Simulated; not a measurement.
**TaVN2: one candidate of a structure search**

Where does this trial cell of TaVN2 go when cell and atoms are let free?

Program: an electronic-structure code. Level of theory: DFT PBE, scalar-relativistic, plane waves, PAW. These are calculated values, not measurements.

**1. The system as given**

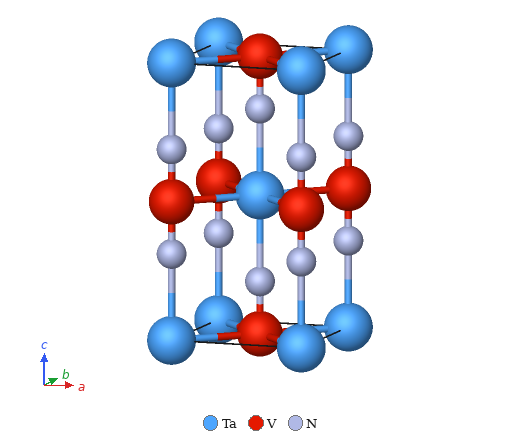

Start, viewed slightly off an axis; tantalum blue, vanadium red, nitrogen light blue. Atoms on the faces are drawn again on the opposite ones. The cell drawn here is the conventional one.

Coordinates:

```
CELL_PARAMETERS angstrom
-1.87260 1.87260 3.81363
1.87260 -1.87260 3.81363
1.87260 1.87260 -3.81363
ATOMIC_POSITIONS crystal
Ta 0.00000 0.00000 0.00000
V 0.50000 0.50000 0.00000
N 0.68849 0.68849 0.00000
N 0.31151 0.31151 0.00000
```

Recipe of the guess: random cell by space group and Wyckoff sites (I4/mmm, No. 139). Its size is a rough estimate.

**2. The guess as it stands, on a coarse mesh**

File input.yaml:

```yaml
crystal:
  lattice:
    - [-1.8726028, 1.8726028, 3.81363418]
    - [1.8726028, -1.8726028, 3.81363418]
    - [1.8726028, 1.8726028, -3.81363418]
  atoms:
    - { symbol: Ta, position: [0.0, 0.0, 0.0] }
    - { symbol: V, position: [0.5, 0.5, 0.0], spin: 2.0 }
    - { symbol: "N", position: [0.68849294, 0.68849294, 0.0] }
    - { symbol: "N", position: [0.31150706, 0.31150706, 0.0] }
basis:
  ecutwfc: 420
kpoints:
  mp_grid: { grid: [6, 6, 6] }
hamiltonian:
  xc: pbe
scf:
  occupations: { method: gaussian, width: 0.1 }
  lower_state_search: "off"
output:
  forces: true
  stress: true
  eigenvalues: true
  populations: true
magnetization:
  spin_polarized: true
```

Run with:

```bash
$ dft run input.yaml --threads 1 --pin off --max-ram 2560MiB --backend cpu --events-out ev --progress --plain --runs-dir out
```

The program printed, cut to the lines that bear on the results:

```text
[...]
SCF converged after 17 iterations
Magnetization: -0.0000 μB (18.0000 up, 18.0000 down)
Absolute magnetization: 0.0000 μB (∫|ρ↑−ρ↓|, with the PAW one-centre terms)
Spin contamination: 0.0000 ħ² per cell (⟨S²⟩ above its minimum at these occupations)
Per-site moments (μB) at R_I (Å): [(-9.580068796674739e-7, 0.9800785263450312), (-1.253603657609827e-6, 0.5930455729049686), (-2.0984851377971587e-7, 0.593045572904969), (-2.0984851382953502e-7, 0.5930455729049686)]
Free energy (F): -13603.242838 eV
[...]
E sigma→0 (E₀):  -13603.237142 eV
Entropy (-TS):   -0.011393 eV (-2.848 meV/atom)
Fermi energy:    12.109166 eV
[...]
--- Forces (eV/Å), atoms counted from 1 ---
  atom   1  Ta     0.00000000    -0.00000000     0.00000000
  atom   2  V     -0.00000000     0.00000000     0.00000000
  atom   3  N     -0.00000000    -0.00000000    19.53175209
  atom   4  N      0.00000000    -0.00000000   -19.53175209
[...]
--- Stress (GPa, compression-positive) ---
        5.037361       0.000000      -0.000000
        0.000000       5.037361      -0.000000
        0.000000       0.000000     133.776217
  P = ⅓ Tr σ = 47.9503 GPa (479.503 kbar)
--- Band table (eV; the first three rows and the last of 60) ---
  k-point 0 ↑: bands = ["-56.6939", "-51.4692", "-27.3326", "-25.0571", "-25.0571", "-23.2192", "-22.9586", "-22.9586", "-3.1853", "1.6172", "5.5162", "6.5684", "6.5684", "8.4442", "9.1649", "10.0781", "11.5402", "11.5402", "12.2430", "14.1748", "14.1748", "16.2264", "17.1079"]
[...]
--- Löwdin populations: 4 sites ---
  site symbol       q [e]    m [muB]
     0     Ta     12.1542    -0.0000
     1      V     12.7103    -0.0000
     2      N      5.4778    -0.0000
     3      N      5.4778    -0.0000
  spilling = 0.005000 (of n_electrons = 36.000000)
```

Wall time 12 s (1 thread of Intel Xeon Platinum 8259CL at 2.50GHz (Skylake/Cascade Lake), shared host); peak memory 0.45 GiB.

Per atom:

```tsv
atom	Löwdin electrons
Ta1	12.15
V2	12.71
N3	5.48
N4	5.48
```

The Löwdin counts miss 0.18 of the 36 electrons, which the atomic orbitals do not span, so they are no charges.

From the probe: pressure 48.0 GPa, largest force 19.53 eV/Å, gap on this mesh none (metal). A guess like this is first relaxed loosely on the coarse mesh.

**3. Rough relaxation on the coarse mesh**

Changes to input.yaml since step 2:

```diff
@@ -26 +26,6 @@
   spin_polarized: true
+relax:
+  adjacent_minimum: "off"
+  f_tol: 0.04
+  max_steps: 70
+  cell: { stress_tol: 0.4 }
```

Run with:

```bash
$ dft run input.yaml --threads 1 --pin off --max-ram 2560MiB --backend cpu --events-out ev --progress --plain --runs-dir out
```

The program printed:

```text
Warning: RAYON_NUM_THREADS=1 ignored (pool sized by the plan → 1); use --threads N
Engine: dft, x86_64-unknown-linux-gnu
Pseudopotentials: kind: paw
Pseudopotential: Ta, paw, valence charge 13, recommended cutoff 420 eV (normal), Ta.paw
Pseudopotential: V, paw, valence charge 13, recommended cutoff 420 eV (normal), V.paw
Pseudopotential: N, paw, valence charge 5, recommended cutoff 420 eV (normal), N.paw
Functional definition: PBE
  parameter kappa = 0.804
  parameter beta = 0.06672455060314922
  exchange = pbe_x(kappa = kappa, mu = beta*pi^2/3)
  correlation = pbe_c(beta = beta)
Crystal: 4 atoms, lattice volume = 53.492 Å³
Basis set: ecut = 420 eV, 1033 PW (Γ), exchange–correlation on 64×64×64 points (8 copies of the dense FFT grid, shifted against one another)
Bands: 23, of which v1, the nominal top of the filled ones, is band 18 counted from 1 (17 counted from 0)
Symmetry: 16 space group operations
Space group: I4/mmm (ITA 139), of the structure as read, at distance tolerance 3.8e-5 Å
Magnetic group: BNS 139.531 (UNI 1191), of the structure as read, at distance tolerance 3.8e-5 Å
k-points: 30 of 216
Non-local potential: Ta, projectors of the file, l = 0: 3, l = 1: 2, l = 2: 2, l = 3: 1
Non-local potential: V, projectors of the file, l = 0: 3, l = 1: 2, l = 2: 3, l = 3: 1
Non-local potential: N, projectors of the file, l = 0: 2, l = 1: 2, l = 2: 1
PAW form: soft (Blöchl's): semilocal exchange-correlation on the pseudo side does not see the compensation charge
PAW one-centre angular grid: Ta, 590 points (default); XC on 64 Gauss nodes
PAW one-centre angular grid: V, 590 points (default); XC on 64 Gauss nodes
PAW one-centre angular grid: N, 110 points (default); XC on 64 Gauss nodes
Initial density: superposition of atomic densities (chi_scale 0.1, normalization cell, long waves kept (reshape's long-wave potential 0.00 eV rms))
Starting moments: Σ|m| = 2 μB on 1 of 4 sites
Initial wavefunctions: pseudopotential atomic-orbital guess
Functional: x = pbe(κ = 0.804, μ = 0.2195149727645171), c = pbe(β = 0.06672455060314922)
SCF iter   1: F=—  HF=-13605.887535 eV  |F-HF|=—  |Δ(HF+E_count)|=         —  Δρ=1.22e-1 (↑5.24e-2 ↓1.22e-1)  dr2=2.43e1  dr2_m=1.09e0  M=0.775 μB ∫|m|=1.116 μB  β_m=0.30  ethr=3.10e-3  ⟨swp⟩=5.2  Hψ=6061  notcnv=0
preconditioner: auto → Kerker (q_TF=auto, 2.554 Å⁻¹)  [metal: Δε(μ)=0.028 eV  Ē_g=7.410 eV  σ=0.100 eV  W_gap=0.16  n_scr=14 (ndim 8)  ℏωp=22.7 eV  f_vac=0.000  D(μ)=2.19/eV (n_scr^D=14)]
spin=Collinear: Kerker preconditioning applied to the charge; magnetization (m = ρ↑ − ρ↓) channel mixes plain (no charge-response kernel on spin).
SCF iter   2: F=—  HF=-13603.675303 eV  |F-HF|=—  |Δ(HF+E_count)|=    2.21e0  Δρ=7.20e-2 (↑7.20e-2 ↓5.25e-2)  dr2=2.48e0  dr2_m=1.30e0  M=0.403 μB ∫|m|=0.620 μB  β_m=0.30  ethr=3.10e-3  ⟨swp⟩=3.0  Hψ=3217  notcnv=0  defer=27
SCF iter   3: F=—  HF=-13603.393272 eV  |F-HF|=—  |Δ(HF+E_count)|=   2.82e-1  Δρ=4.35e-2 (↑4.25e-2 ↓4.35e-2)  dr2=1.34e0  dr2_m=6.82e-1  M=0.373 μB ∫|m|=0.582 μB  β_m=0.30  ethr=3.10e-3  ⟨swp⟩=2.2  Hψ=2264  notcnv=0  defer=27
SCF iter   4: F=—  HF=-13603.175139 eV  |F-HF|=—  |Δ(HF+E_count)|=   2.18e-1  Δρ=3.17e-2 (↑3.01e-2 ↓3.17e-2)  dr2=4.18e-1  dr2_m=4.17e-1  M=0.305 μB ∫|m|=0.483 μB  β_m=0.30  ethr=3.10e-3  ⟨swp⟩=2.7  Hψ=2518  notcnv=0  defer=24
SCF iter   5: F=—  HF=-13603.151043 eV  |F-HF|=—  |Δ(HF+E_count)|=   2.41e-2  Δρ=2.69e-2 (↑2.69e-2 ↓2.14e-2)  dr2=5.94e-2  dr2_m=2.73e-1  M=0.219 μB ∫|m|=0.397 μB  β_m=0.30  ethr=1.16e-3  ⟨swp⟩=2.2  Hψ=2209  notcnv=0  defer=24
SCF iter   6: F=—  HF=-13603.183103 eV  |F-HF|=—  |Δ(HF+E_count)|=   3.21e-2  Δρ=1.87e-2 (↑1.82e-2 ↓1.87e-2)  dr2=1.61e-2  dr2_m=1.61e-1  M=0.190 μB ∫|m|=0.345 μB  β_m=0.30  ethr=1.65e-4  ⟨swp⟩=2.3  Hψ=2268  notcnv=0  defer=24
SCF iter   7: F=—  HF=-13603.204484 eV  |F-HF|=—  |Δ(HF+E_count)|=   2.14e-2  Δρ=1.50e-2 (↑1.35e-2 ↓1.50e-2)  dr2=3.33e-3  dr2_m=9.92e-2  M=0.166 μB ∫|m|=0.295 μB  β_m=0.30  ethr=4.49e-5  ⟨swp⟩=2.0  Hψ=1931  notcnv=0  defer=24
Mixer restart at iter 7: flushing history
spin-set hold released at iteration 7 (site moments contracting): the magnetisation degrees of freedom join the quasi-Newton model from the next iteration; the mixer history was flushed
SCF iter   8: F=—  HF=-13603.217355 eV  |F-HF|=—  |Δ(HF+E_count)|=   1.29e-2  Δρ=1.13e-2 (↑1.13e-2 ↓1.13e-2)  dr2=7.53e-4  dr2_m=6.22e-2  M=0.147 μB ∫|m|=0.252 μB  β_m=0.62  ethr=9.26e-6  ⟨swp⟩=1.8  Hψ=1726  notcnv=0  defer=23
SCF iter   9: F=—  HF=-13603.244278 eV  |F-HF|=—  |Δ(HF+E_count)|=   2.69e-2  Δρ=5.23e-3 (↑1.87e-3 ↓5.23e-3)  dr2=2.99e-2  dr2_m=1.70e-3  M=0.071 μB ∫|m|=0.095 μB  β_m=0.50  ethr=2.09e-6  ⟨swp⟩=2.7  Hψ=2802  notcnv=0  defer=23
SCF iter  10: F=—  HF=-13603.241459 eV  |F-HF|=—  |Δ(HF+E_count)|=   2.82e-3  Δρ=1.15e-3 (↑1.15e-3 ↓9.42e-4)  dr2=1.11e-4  dr2_m=5.18e-4  M=0.052 μB ∫|m|=0.065 μB  β_m=0.75  ethr=2.09e-6  ⟨swp⟩=2.9  Hψ=2755  notcnv=0  defer=23
SCF iter  11: F=—  HF=-13603.242333 eV  |F-HF|=—  |Δ(HF+E_count)|=   8.74e-4  Δρ=6.41e-4 (↑6.41e-4 ↓5.93e-4)  dr2=3.52e-5  dr2_m=1.79e-4  M=0.035 μB ∫|m|=0.040 μB  β_m=0.87  ethr=3.09e-7  ⟨swp⟩=2.2  Hψ=2399  notcnv=0  defer=23
SCF iter  12: F=—  HF=-13603.242767 eV  |F-HF|=—  |Δ(HF+E_count)|=   4.34e-4  Δρ=3.20e-4 (↑3.20e-4 ↓2.52e-4)  dr2=1.38e-4  dr2_m=1.84e-5  M=0.013 μB ∫|m|=0.013 μB  β_m=0.76  ethr=9.77e-8  ⟨swp⟩=3.0  Hψ=2673  notcnv=0  defer=23
SCF iter  13: F=—  HF=-13603.242777 eV  |F-HF|=—  |Δ(HF+E_count)|=   1.02e-5  Δρ=1.18e-4 (↑1.00e-4 ↓1.18e-4)  dr2=1.29e-6  dr2_m=5.67e-6  M=0.007 μB ∫|m|=0.007 μB  β_m=0.88  ethr=9.77e-8  ⟨swp⟩=2.0  Hψ=2288  notcnv=0  defer=23
SCF iter  14: F=—  HF=-13603.242838 eV  |F-HF|=—  |Δ(HF+E_count)|=   6.08e-5  Δρ=3.19e-5 (↑3.19e-5 ↓1.30e-5)  dr2=3.66e-7  dr2_m=2.03e-7  M=-0.000 μB ∫|m|=0.001 μB  β_m=0.93  ethr=3.59e-9  ⟨swp⟩=2.9  Hψ=2551  notcnv=0  defer=23
SCF iter  15: F=—  HF=-13603.242838 eV  |F-HF|=—  |Δ(HF+E_count)|=   2.36e-7  Δρ=8.50e-6 (↑4.89e-6 ↓8.50e-6)  dr2=1.25e-7  dr2_m=3.54e-9  M=-0.000 μB ∫|m|=0.000 μB  β_m=0.96  ethr=1.02e-9  ⟨swp⟩=2.0  Hψ=2318  notcnv=0  defer=23
iter 16 did not close the SCF: its close was put off for a magnetic moment that had not settled (scf_convergence_deferred on its scf_iter line)
SCF iter  16: F=-13603.242838 eV  HF=-13603.242838 eV  |F-HF|=7.25e-9  |Δ(HF+E_count)|=   2.63e-9  Δρ=2.30e-6 (↑2.30e-6 ↓1.76e-6)  dr2=1.19e-8  dr2_m=2.58e-10  M=0.000 μB ∫|m|=0.000 μB  β_m=0.98  ethr=2.78e-10  ⟨swp⟩=6.0  Hψ=4367  notcnv=0
SCF iter  17: F=-13603.242838 eV  HF=-13603.242838 eV  |F-HF|=7.93e-10  |Δ(HF+E_count)|=   1.35e-9  Δρ=7.10e-7 (↑7.08e-7 ↓7.10e-7)  dr2=1.24e-9  dr2_m=4.27e-12  M=-0.000 μB ∫|m|=0.000 μB  ethr=3.30e-11  ⟨swp⟩=2.0  Hψ=3666  notcnv=0
WARN: the starting moments were not kept: the SCF closed with an absolute magnetisation of 5.8e-6 μB, where they sum to 2 μB in size (1 site). That is at most 0.1 of that sum. Measured as dr2_m measures the in/out step, that magnetisation stands 8.2e-12 eV from none, at or under the dr2_threshold of 1.0e-7 eV: it is no larger than a step whose dr2_m would equal this threshold. The system may hold no moment; this SCF shows only that its start led to no more than that. To try another start: raise the starting moments (crystal.atoms[].spin, magnetization.per_species, magnetization.initial_magnetization, or on a non-collinear deck that types none of these the spinor_matrix: blocks that start its atoms; where the total moment is fixed, keep their sum and leave initial_magnetization as it is; typed ones take the place of any that the run laid by itself, positive ones on a crystal's lanthanoids without a Hubbard term where scf.initial_density.shell_occupations: [] is typed) or, if the notice of its spin-set hold's release reads "site moments contracting" or "site moments show no strong build", lengthen the hold (scf.mixing.spin_hold: { on: { confirm: 4 } }). Each may lead to a state that holds a moment. A second SCF, from the converged charge density, with the starting moments and any scf.initial_density.shell_occupations laid on it anew, would have followed, and was not run: the deck does not ask for one (magnetization.retry_lost_moments is false, the default). To let it run, set magnetization.retry_lost_moments: true and run the deck again, where that key's refused combinations let it; where memory then withholds it, that run's warning says so.
SCF 1 converged in 17 iterations: F = -13603.242838 eV  dr2 = 1.24e-9
relax step   1: F+E_penalty+E_count = -13603.24283848 eV  Δ(F+E_penalty+E_count) = +0.000e0 eV  max|allowed force component| = 1.953e1 eV/Å  Δτ_max = 0.0000 Å  P = +47.950 GPa  Ω = 53.492 Å³  (17 SCF iters, dr2 threshold 1.00e-7 eV, accepted)
[... from here on, the SCF cycles and remarks between the steps are left out ...]
relax step   2: F+E_penalty+E_count = -13607.36594806 eV  Δ(F+E_penalty+E_count) = -4.123e0 eV  max|allowed force component| = 1.072e1 eV/Å  Δτ_max = 0.1976 Å  P = +36.448 GPa  Ω = 53.347 Å³  energy of the carried Pulay correction = +3.626e-4 eV  (14 SCF iters, dr2 threshold 4.00e-7 eV, accepted)
relax step   3: F+E_penalty+E_count = -13609.39523065 eV  Δ(F+E_penalty+E_count) = -2.029e0 eV  max|allowed force component| = 2.622e0 eV/Å  Δτ_max = 0.1083 Å  P = +1.791 GPa  Ω = 60.816 Å³  energy of the carried Pulay correction = -1.714e-2 eV  (13 SCF iters, dr2 threshold 4.00e-7 eV, accepted)
relax step   4: F+E_penalty+E_count = -13609.52885239 eV  Δ(F+E_penalty+E_count) = -1.336e-1 eV  max|allowed force component| = 2.280e-1 eV/Å  Δτ_max = 0.0586 Å  P = +7.185 GPa  Ω = 56.565 Å³  energy of the carried Pulay correction = -7.469e-3 eV  (13 SCF iters, dr2 threshold 4.00e-7 eV, accepted)
relax step   5: F+E_penalty+E_count = -13609.57277232 eV  Δ(F+E_penalty+E_count) = -4.392e-2 eV  max|allowed force component| = 1.818e-1 eV/Å  Δτ_max = 0.0114 Å  P = +0.008 GPa  Ω = 58.911 Å³  energy of the carried Pulay correction = -1.290e-2 eV  (12 SCF iters, dr2 threshold 4.00e-7 eV, accepted)
relax step   6: F+E_penalty+E_count = -13609.57407526 eV  Δ(F+E_penalty+E_count) = -1.303e-3 eV  max|allowed force component| = 6.042e-2 eV/Å  Δτ_max = 0.0051 Å  P = +0.105 GPa  Ω = 59.245 Å³  energy of the carried Pulay correction = -1.365e-2 eV  (11 SCF iters, dr2 threshold 4.00e-7 eV, accepted)
relax step   7: F+E_penalty+E_count = -13609.57409221 eV  Δ(F+E_penalty+E_count) = -1.695e-5 eV  max|allowed force component| = 5.777e-3 eV/Å  Δτ_max = 0.0015 Å  P = +0.023 GPa  Ω = 59.285 Å³  energy of the carried Pulay correction = -1.374e-2 eV  (9 SCF iters, dr2 threshold 2.28e-7 eV, accepted)
relax step   8: F+E_penalty+E_count = -13609.59713747 eV  Δ(F+E_penalty+E_count) = -2.305e-2 eV  max|allowed force component| = 4.856e-3 eV/Å  Δτ_max = 0.0000 Å  P = +0.519 GPa  Ω = 59.285 Å³  stress off target by 6.25e-1 GPa  SCF on the basis re-selected at this cell (its energy is not comparable with the rows above)  (7 SCF iters)
relax step   9: F+E_penalty+E_count = -13609.59725726 eV  Δ(F+E_penalty+E_count) = -1.198e-4 eV  max|allowed force component| = 2.166e-4 eV/Å  Δτ_max = 0.0011 Å  P = +0.062 GPa  Ω = 59.708 Å³  energy of the carried Pulay correction = -8.517e-4 eV  (11 SCF iters, dr2 threshold 4.00e-7 eV, accepted)
relax step  10: F+E_penalty+E_count = -13609.59812645 eV  Δ(F+E_penalty+E_count) = -8.692e-4 eV  max|allowed force component| = 2.164e-4 eV/Å  Δτ_max = 0.0000 Å  P = +0.070 GPa  Ω = 59.708 Å³  stress off target by 1.09e-1 GPa  SCF on the basis re-selected at this cell (its energy is not comparable with the rows above)  (5 SCF iters)
basis re-selected at this cell: Δ(F+E_penalty+E_count) = -8.692e-4 eV, ΔP = +0.007 GPa vs the last step (what re-selecting the basis moved, of the pressure what is left beyond the Pulay correction that the steps carried, after the strain that the cell walked since its last selection, with what the two solves' SCF thresholds leave and, on support functions, any second-order correction that the steps lacked; it is no measure of the basis error at this ecutwfc). This SCF's stress stands 1.09e-1 GPa from its target on what of the cell is left free (relax.cell.stress_tol is 4.00e-1 GPa) and its largest allowed force component is 2.16e-4 eV/Å (relax.f_tol is 4.00e-2 eV/Å): within both
SCF converged after 5 iterations
Magnetization: -0.0000 μB (18.0000 up, 18.0000 down)
Absolute magnetization: 0.0000 μB (∫|ρ↑−ρ↓|, with the PAW one-centre terms)
Spin contamination: 0.0000 ħ² per cell (⟨S²⟩ above its minimum at these occupations)
Per-site moments (μB) at R_I (Å): [(-9.193385382795633e-8, 0.8288396642768306), (-2.451349243078997e-6, 0.7397474660510737), (8.683027734650966e-7, 0.739747466051074), (8.68302773495352e-7, 0.7397474660510737)]
Free energy (F): -13609.598126 eV
Harris-Foulkes:  -13609.598126 eV  (|F-HF|=3.07e-10)
Internal energy: -13609.584876 eV  (E = F + TS)
E sigma→0 (E₀):  -13609.591501 eV
Entropy (-TS):   -0.013251 eV (-3.313 meV/atom)
Fermi energy:    10.104599 eV
--- Per-component energies (eV) ---
  E_band       = -420.482498
  E_kinetic    = 949.658783
  E_local      = -2514.839040  (includes V_loc(G=0)·N_el)
  E_nonlocal   = 60.898518
  E_hartree    = 971.729343
  E_xc         = -463.109776
  E_vxc        = -514.046048  (∫ρ·V_xc dr)
  E_paw        = -9761.515782  (= ΣΔE_a)
  E_vpaw       = -345.614607  (= ΣTr[D̂ρ^β])
  E_aug_tail   = 0.000599  (compensation charges beyond the density's cutoff)
  E_ewald      = -2852.407521
  E_smearing   = -0.013251  (= −TS)
  E_closure    = -0.000000  (closes the sum)
  Σ components = -13609.598126   (vs F -13609.598126, Δ=0.00e0)
--- Forces (eV/Å), atoms counted from 1 ---
  atom   1  Ta     0.00000000     0.00000000     0.00000000
  atom   2  V      0.00000000    -0.00000000     0.00000000
  atom   3  N     -0.00000000    -0.00000000     0.00021636
  atom   4  N      0.00000000    -0.00000000    -0.00021636
  max |Σ_I F_I| component: 2.43e-17 eV/Å
--- Stress (GPa, compression-positive) ---
        0.108598       0.000000       0.000000
        0.000000       0.108598       0.000000
        0.000000      -0.000000      -0.008028
  P = ⅓ Tr σ = 0.0697 GPa (0.697 kbar)
--- Band table (eV; the first three rows and the last of 60) ---
  k-point 0 ↑: bands = ["-57.8641", "-53.6907", "-27.6203", "-27.5843", "-27.5843", "-24.3703", "-24.3446", "-24.3446", "-4.2461", "-1.0729", "5.4579", "6.2051", "6.2051", "6.3878", "8.1274", "8.6510", "8.7673", "10.6615", "10.6615", "12.4475", "12.4475", "13.4403", "14.7129"]
  k-point 1 ↑: bands = ["-57.8637", "-53.6908", "-27.6202", "-27.5876", "-27.5754", "-24.3711", "-24.3668", "-24.3477", "-4.0449", "-1.2901", "5.3695", "5.9227", "6.7955", "6.9242", "8.6476", "8.7330", "8.8479", "10.4582", "10.7468", "11.8444", "12.4784", "12.5609", "12.9751"]
  k-point 2 ↑: bands = ["-57.8631", "-53.6909", "-27.6203", "-27.5946", "-27.5830", "-24.3730", "-24.3720", "-24.3533", "-3.6057", "-1.6588", "5.1870", "5.4251", "6.9247", "8.4414", "8.4803", "9.1338", "9.8059", "10.0234", "10.6794", "10.9558", "12.0787", "12.2167", "12.5490"]
  k-point 29 ↓: bands = ["-57.8640", "-53.6906", "-27.6248", "-27.5852", "-27.5852", "-24.3793", "-24.3454", "-24.3454", "-2.7112", "-2.6391", "4.4040", "6.6759", "7.8670", "7.8670", "7.8808", "8.7388", "8.9355", "8.9355", "10.0125", "10.6645", "10.6645", "13.4103", "14.8433"]
--- Relaxed structure (8 steps of the walk, 8 accepted, 2 SCFs on fresh bases) ---
  F+E_penalty+E_count = -13609.59812645 eV   max|allowed force component| = 2.164e-4 eV/Å   (the final SCF, on the basis selected at the relaxed cell)
  cell:  # Å, volume = 59.7083 Å³
    - [-1.9812754727762811, 1.9812754727762811, 3.8026354674615868]
    - [1.9812754727762811, -1.9812754727762811, 3.8026354674615868]
    - [1.9812754727762811, 1.9812754727762811, -3.8026354674615868]
  atoms:
    - { symbol: Ta, position: [1.3006556751390304e-18, 1.3006556751390308e-18, 3.279276570928779e-34] }
    - { symbol: V, position: [0.5, 0.5, 1.8225373581343602e-34] }
    - { symbol: N, position: [0.7358005659196101, 0.7358005659196101, 1.0538753729973267e-34] }
    - { symbol: N, position: [0.2641994340803901, 0.2641994340803901, -4.1388350518769043e-35] }
--- Löwdin populations: 4 sites ---
  site symbol       q [e]    m [muB]
     0     Ta     12.2803    -0.0000
     1      V     12.3994    -0.0000
     2      N      5.5851     0.0000
     3      N      5.5851     0.0000
  spilling = 0.004168 (of n_electrons = 36.000000)
```

Wall time 1.8 min (1 thread of Intel Xeon Platinum 8259CL at 2.50GHz (Skylake/Cascade Lake), shared host); peak memory 0.47 GiB.

Step by step:

```
step  energy from step 1 (eV/cell)  largest force component (eV/Å)  pressure (GPa)  volume (Å³)
   1                        0.0000                         19.5318           47.95        53.49
   2                       -4.1231                         10.7218           36.45        53.35
   3                       -6.1524                          2.6224            1.79        60.82
   4                       -6.2860                          0.2280            7.19        56.56
   5                       -6.3299                          0.1818            0.01        58.91
   6                       -6.3312                          0.0604            0.11        59.24
   7                       -6.3313                          0.0058            0.02        59.28
   8                       -6.3543                          0.0049            0.52        59.28
   9                       -6.3544                          0.0002            0.06        59.71
  10                       -6.3553                          0.0002            0.07        59.71
```

Step 1 is the start. Steps 8, 10 each repeat the geometry before them on a plane-wave basis chosen anew, so the energy can jump there without any move.

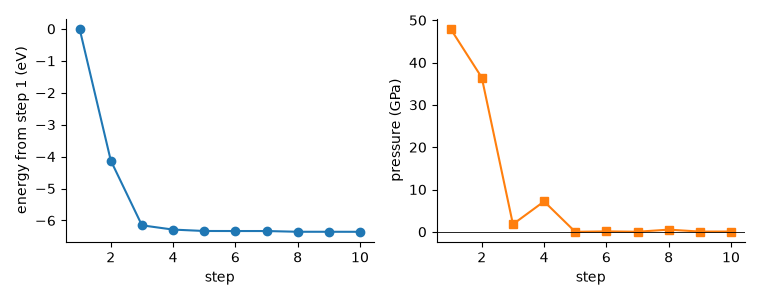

Energy and pressure along the relaxation.

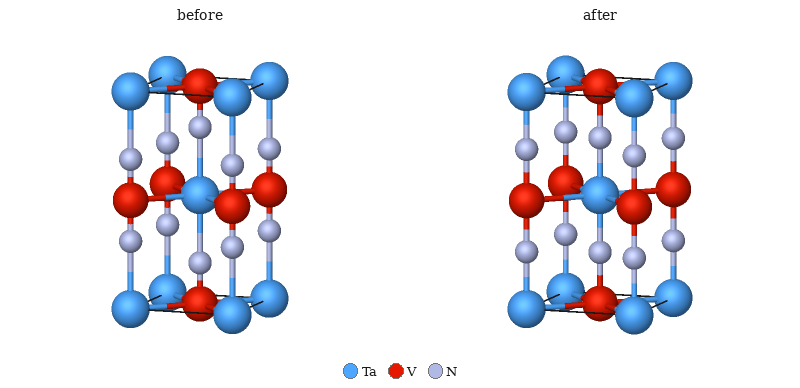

Before and after, at one scale.

Lengths and angles in the start's conventional setting:

|  | before | after | change |
| --- | --- | --- | --- |
| a (Å) | 3.745 | 3.963 | +5.8 % |
| b (Å) | 3.745 | 3.963 | +5.8 % |
| c (Å) | 7.627 | 7.605 | -0.3 % |
| volume (Å³/atom) | 13.37 | 14.93 | +11.6 % |
| shortest distance (Å) | 1.438 | 1.793 | +24.7 % |
| space group (0.01 Å) | I4/mmm | I4/mmm | same |

The run keeps the 16 symmetry operations of the start, so it could not have lowered the symmetry.

Site by site:

```tsv
atom	Löwdin electrons
Ta1	12.28
V2	12.40
N3	5.59
N4	5.59
```

(Part 1 of 2 ends here.)
